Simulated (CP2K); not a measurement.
# CH3ClMgO (SMILES C[O][Mg][Cl]) at PM6

What is the energy difference between two shapes of CH3ClMgO at PM6? Input form: an ASE script.

The calculation is run with CP2K 2026.2.

1 further run of the same task is left out (set aside as unsound or not needed).

### Step 1. Starting point

CH3ClMgO: 7 atoms, total charge 0, spin state singlet. As SMILES, `C[O][Mg][Cl]`. Geometry: a GFN2-xTB relaxation, a rough one for these elements and not checked as a minimum.

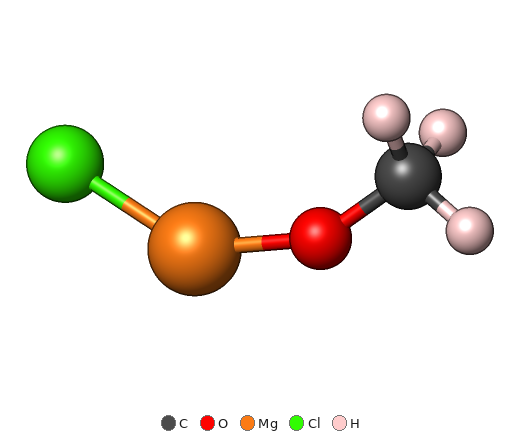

The structure, seen from a chosen angle (carbon dark grey, oxygen red, magnesium orange, chlorine green, hydrogen pink).

### Step 2. Energy and forces at PM6

calc.py reads:

```python
import numpy as np
from ase import Atoms
from ase.calculators.cp2k import CP2K

atoms = Atoms(['C', 'O', 'Mg', 'Cl', 'H', 'H', 'H'],
              positions=[(0.571560, 0.941300, 0.112880),
                         (0.414230, -0.428940, 0.246710),
                         (-0.524660, -1.842280, 0.043760),
                         (-2.357580, -2.619350, -0.654660),
                         (0.498600, 1.256880, -0.935460),
                         (-0.173080, 1.492400, 0.699960),
                         (1.570930, 1.200000, 0.486810)])
atoms.set_cell([11.9, 12.1, 9.6])
atoms.center()
inp = """
&FORCE_EVAL
   METHOD Quickstep
   &DFT
      ! Quickstep
      &QS
         METHOD PM6
         EPS_DEFAULT 1.0E-10
         &SE
            &COULOMB
               CUTOFF [angstrom] 50
               RC_RANGE [angstrom] 0
            &END COULOMB
            &EXCHANGE
               CUTOFF [angstrom] 50
               RC_RANGE [angstrom] 0
            &END EXCHANGE
         &END SE
      &END QS
      &POISSON
         PERIODIC NONE
         POISSON_SOLVER ANALYTIC
      &END POISSON
      ! SCF settings
      &SCF
         SCF_GUESS ATOMIC
         EPS_SCF 1.0E-06
         MAX_SCF 150
         ADDED_MOS 4
         &DIAGONALIZATION
            ALGORITHM STANDARD
         &END DIAGONALIZATION
         &MIXING
            METHOD DIRECT_P_MIXING
            ALPHA 0.4
         &END MIXING
      &END SCF
      ! extra output
      &PRINT
         &MOMENTS
            PERIODIC F
            REFERENCE COM
            MAX_MOMENT 1
         &END MOMENTS
         &MO ON
            ENERGIES T
            OCCUPATION_NUMBERS T
            NDIGITS 6
            &EACH
               QS_SCF 0
            &END EACH
            ADD_LAST NUMERIC
         &END MO
         &HIRSHFELD OFF
         &END HIRSHFELD
      &END PRINT
   &END DFT
   ! structure
   &SUBSYS
   &END SUBSYS
&END FORCE_EVAL
"""
calc = CP2K(command="cp2k.psmp -s", label="gas", inp=inp, basis_set=None, basis_set_file=None, potential_file=None, pseudo_potential=None, xc=None, cutoff=None, max_scf=None, charge=None, uks=False,
            force_eval_method=None, print_level="LOW", poisson_solver=None, stress_tensor=False)
atoms.calc = calc
e = atoms.get_potential_energy()
f = atoms.get_forces()
print(f"energy = {e:.6f} eV")
print("forces (eV/angstrom):")
for s, v in zip(atoms.get_chemical_symbols(), f):
    print(f"{s:2s} {v[0]:10.5f} {v[1]:10.5f} {v[2]:10.5f}")
```

Run with:

```console
$ OMP_NUM_THREADS=1 python calc.py
```

What it wrote:

```text
energy = -734.586013 eV
forces (eV/angstrom):
C    -0.06273   -0.46103    0.03112
O     0.75238    1.04118    0.17880
Mg    0.39106    0.79296    0.05562
Cl   -0.95825   -0.74656   -0.31353
H    -0.07568   -0.26289   -0.10205
H    -0.16162   -0.22924    0.08606
H     0.11484   -0.13441    0.06398
```

gas.out (excerpt; [...] marks lines left out):

```text
CP2K| version string:                                       CP2K version 2026.2
[...]
 GLOBAL| Method name                                                        CP2K
[...]
 GLOBAL| Run type                                                   ENERGY_FORCE
[...]
 *** WARNING in qs_kind_types.F:2264 :: Information provided in the input ***
 *** file regarding BASIS for KIND <C> will be ignored!                   ***
 *** WARNING in qs_kind_types.F:2264 :: Information provided in the input ***
 *** file regarding BASIS for KIND <O> will be ignored!                   ***
 *** WARNING in qs_kind_types.F:2264 :: Information provided in the input ***
 *** file regarding BASIS for KIND <Mg> will be ignored!                  ***
 *** WARNING in qs_kind_types.F:2264 :: Information provided in the input ***
 *** file regarding BASIS for KIND <Cl> will be ignored!                  ***
 *** WARNING in qs_kind_types.F:2264 :: Information provided in the input ***
[... 55 lines left out ...]
  Step     Update method      Time    Convergence         Total energy    Change
[...]
  *** SCF run converged in    15 steps ***
[...]
 SE_DIPOLE| Moment [Debye]         -1.75114415       0.25259543      -0.82510590
 SE_DIPOLE| Derivative [a.u.]       0.00000000       0.00000000       0.00000000
 ENERGY| Total FORCE_EVAL ( QS ) energy [hartree]            -26.995540437353803
[...]
```

Run time: 1.5 s. Hardware: 1 thread of Intel Xeon Platinum 8375C at 2.90GHz (Ice Lake), shared host; peak memory 0.18 GiB.

### Step 3. The distorted shape at the same level

cp2k_ase.py reads:

```python
import numpy as np
from ase import Atoms
from ase.calculators.cp2k import CP2K

atoms = Atoms(['C', 'O', 'Mg', 'Cl', 'H', 'H', 'H'],
              positions=[(0.585189, 0.862321, 0.179844),
                         (0.482419, -0.406894, 0.158313),
                         (-0.496558, -1.791210, 0.044416),
                         (-2.282078, -2.725831, -0.683572),
                         (0.625133, 1.123159, -0.871201),
                         (-0.110814, 1.572697, 0.740185),
                         (1.608571, 1.333909, 0.386712)])
atoms.set_cell([11.9, 12.3, 9.6])
atoms.center()
cp2k_input = """
&FORCE_EVAL
  METHOD QS
  &DFT
    CHARGE 0
    MULTIPLICITY 1
    &QS
      METHOD PM6
      EPS_DEFAULT 1.0E-10
      &SE
        &COULOMB
          CUTOFF [angstrom] 50
          RC_RANGE [angstrom] 0
        &END COULOMB
        &EXCHANGE
          CUTOFF [angstrom] 50
          RC_RANGE [angstrom] 0
        &END EXCHANGE
      &END SE
    &END QS
    &POISSON
      PERIODIC NONE
      POISSON_SOLVER ANALYTIC
    &END POISSON
    # self-consistent field
    &SCF
      SCF_GUESS ATOMIC
      EPS_SCF 1.0E-06
      MAX_SCF 150
      ADDED_MOS 4
      &DIAGONALIZATION
        ALGORITHM STANDARD
      &END DIAGONALIZATION
      &MIXING
        METHOD DIRECT_P_MIXING
        ALPHA 0.4
      &END MIXING
    &END SCF
    &PRINT
      &MOMENTS
        PERIODIC F
        REFERENCE COM
        MAX_MOMENT 1
      &END MOMENTS
      &MO ON
        ENERGIES T
        OCCUPATION_NUMBERS T
        NDIGITS 6
        &EACH
          QS_SCF 0
        &END EACH
        ADD_LAST NUMERIC
      &END MO
      &HIRSHFELD OFF
      &END HIRSHFELD
    &END PRINT
  &END DFT
  &SUBSYS
  &END SUBSYS
&END FORCE_EVAL
"""
calculator = CP2K(command="cp2k.psmp -s", label="run", inp=cp2k_input, basis_set=None, basis_set_file=None, potential_file=None, pseudo_potential=None, xc=None, cutoff=None, max_scf=None, charge=None, uks=False,
            force_eval_method=None, print_level="LOW", poisson_solver=None, stress_tensor=False)
atoms.calc = calculator
e = atoms.get_potential_energy()
f = atoms.get_forces()
print(f"energy = {e:.6f} eV")
print("forces (eV/angstrom):")
for s, v in zip(atoms.get_chemical_symbols(), f):
    print(f"{s:2s} {v[0]:10.5f} {v[1]:10.5f} {v[2]:10.5f}")
```

Run with:

```console
$ OMP_NUM_THREADS=1 python cp2k_ase.py
```

What it wrote:

```text
energy = -734.031776 eV
forces (eV/angstrom):
C     1.22718    5.91034   -0.65521
O     0.31193   -3.86582    1.52233
Mg   -0.28624    0.11904   -0.05692
Cl   -0.40810   -0.50085   -0.09671
H    -0.62962    0.96731   -1.17597
H     0.13106   -1.47835   -0.25547
H    -0.34622   -1.15168    0.71794
```

run.out (excerpt; [...] marks lines left out):

```text
CP2K| version string:                                       CP2K version 2026.2
[...]
 GLOBAL| Method name                                                        CP2K
[...]
 GLOBAL| Run type                                                   ENERGY_FORCE
[...]
 *** WARNING in qs_kind_types.F:2264 :: Information provided in the input ***
 *** file regarding BASIS for KIND <C> will be ignored!                   ***
 *** WARNING in qs_kind_types.F:2264 :: Information provided in the input ***
 *** file regarding BASIS for KIND <O> will be ignored!                   ***
 *** WARNING in qs_kind_types.F:2264 :: Information provided in the input ***
 *** file regarding BASIS for KIND <Mg> will be ignored!                  ***
 *** WARNING in qs_kind_types.F:2264 :: Information provided in the input ***
 *** file regarding BASIS for KIND <Cl> will be ignored!                  ***
 *** WARNING in qs_kind_types.F:2264 :: Information provided in the input ***
[... 55 lines left out ...]
  Step     Update method      Time    Convergence         Total energy    Change
[...]
  *** SCF run converged in    15 steps ***
[...]
 SE_DIPOLE| Moment [Debye]         -1.56183236       0.12458695      -1.19992618
 SE_DIPOLE| Derivative [a.u.]       0.00000000       0.00000000       0.00000000
 ENERGY| Total FORCE_EVAL ( QS ) energy [hartree]            -26.975172607206570
[...]
```

Wall time 1.7 s (1 thread of Intel Xeon Platinum 8375C at 2.90GHz (Ice Lake), shared host); peak memory 0.19 GiB.

### Step 4. Outcome

Level: PM6.

```
                              quantity           value
             first shape: total energy    -26.99554 Eh
            first shape: dipole moment          1.95 D
              first shape: HOMO energy       -10.32 eV
              first shape: LUMO energy        -0.88 eV
            first shape: HOMO–LUMO gap         9.44 eV
        first shape: heat of formation  -92.9 kcal/mol
         distorted shape: total energy    -26.97517 Eh
        distorted shape: dipole moment          1.97 D
          distorted shape: HOMO energy        -9.72 eV
          distorted shape: LUMO energy        -0.89 eV
        distorted shape: HOMO–LUMO gap         8.83 eV
    distorted shape: heat of formation  -80.1 kcal/mol
energy change with the atoms displaced        0.554 eV
```

**Reading.** With the atoms displaced the energy rises by 0.55 eV (53.5 kJ/mol). The first shape isn't relaxed at this level, so the change isn't measured from a minimum.
